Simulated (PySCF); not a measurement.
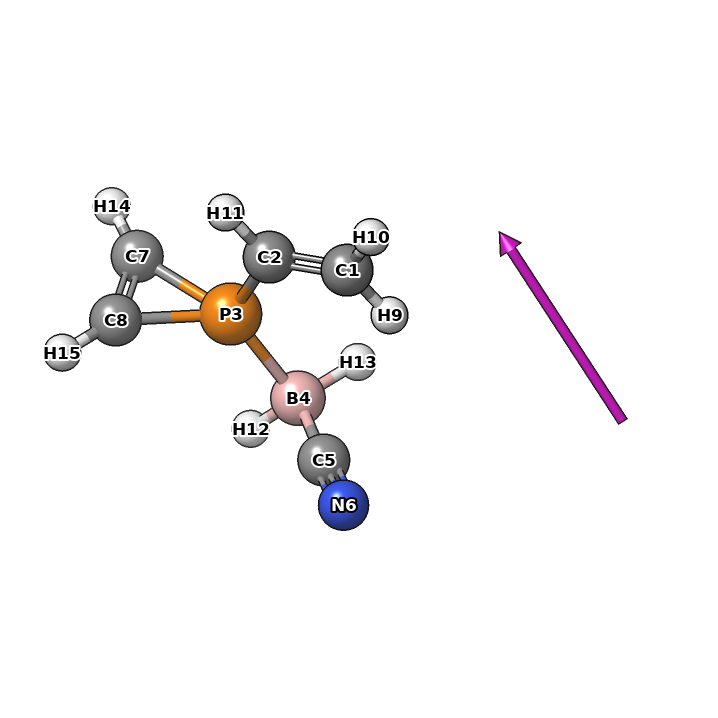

The arrow beside the molecule shows the direction of the dipole moment, from the negative to the positive end (its length means nothing). The geometry was computed by an optimisation with GFN2-xTB. No frequency run is at hand to confirm it as a minimum. Level of theory: CAM-B3LYP/def2-SVPD, gas phase (PySCF 2.14.0).

Question: Estimate the dipole moment.

Answer: 7.38 D; it points from the side of N6 to the side of H14 (the outermost atoms at the two ends).

The geometry is semi-empirical. Around B, P such bond lengths and angles can be off by a tenth of an ångström or more and by several degrees, and values that hang on the shape move with them.

Cost: the TDDFT CAM-B3LYP/def2-SVPD run behind this (15 atoms in its input) took 68 s of wall time on one thread (processor not recorded).
